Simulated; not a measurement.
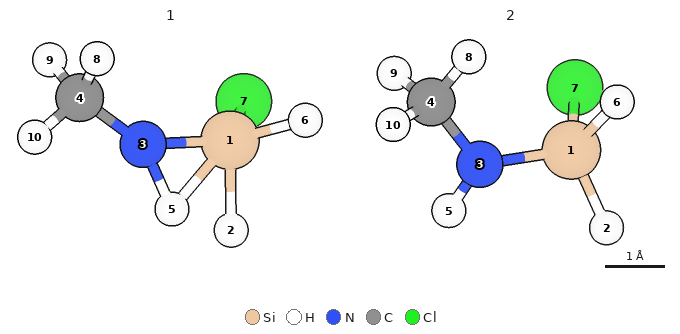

Two geometries of CH6ClNSi (started from a transition state, displaced along its imaginary mode), drawn at one scale. One is the start of a relaxation, the other its converged end. The picture is a ball-and-stick view, seen at a tilt.

These are results of RKS PBE0-D4/def2-TZVP, not measurements. Settings: force threshold 0.005 eV/Å; at most 200 steps.

Q: Which one is relaxed?

A: Structure 2 is the relaxed one. The largest move after the best rigid fit is that of H5, 1.08 Å. By element the largest moves are H 1.08 Å, Cl 0.35 Å, N 0.35 Å, C 0.23 Å, Si 0.18 Å. Among the contacts that change: Si1–H5 1.608 → 2.342 Å, N3–H5 1.229 → 1.008 Å, Si1–H2 1.534 → 1.479 Å, Si1–N3 1.656 → 1.697 Å. Bond angles that change, for instance: Si1–N3–H5 65.8° → 117.7°, C4–N3–H5 149.3° → 113.6°, Si1–N3–C4 144.7° → 123.9°. The energy falls by 262.0 kJ/mol in 13 geometry steps. Largest force component: 2.7 eV/Å at the start, 0.0046 eV/Å at the end. The run took 24 s on 4 threads of Intel Xeon 6975P-C, on a shared host.
